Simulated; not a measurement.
The Pa²⁺ ion; electrons: [Rn] 5f2 6d1 (high spin). It is put inside a hard spherical wall of varying radius. The calculation used the in-house radial solver at this level: scalar-relativistic Kohn-Sham, PBE, spin-polarised, spherical densities, finite nucleus. Wanted, and plotted below: the outer orbital energies (spin up).

The levels rise as the wall closes in: 6d↑ goes from −14.5 eV at 20 bohr to −4.11 eV at 3.5 bohr. On compression 6d↑ drops below 7s↑ between 7 and 6 bohr; the level of higher l rises less. The fastest to rise is 7p↑ (by 35.8 eV), the slowest 6s↑ (by 5.43 eV): the wall presses hardest on the most extended orbitals.

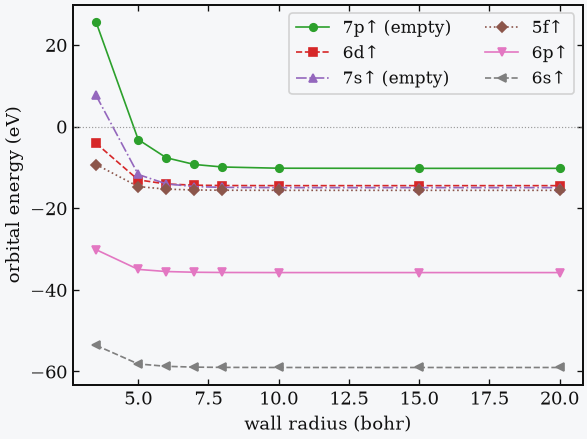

Time and hardware: 8 timed runs behind this took 0.29 to 0.34 s of wall time each (median 0.33 s), on one thread (processor not recorded).
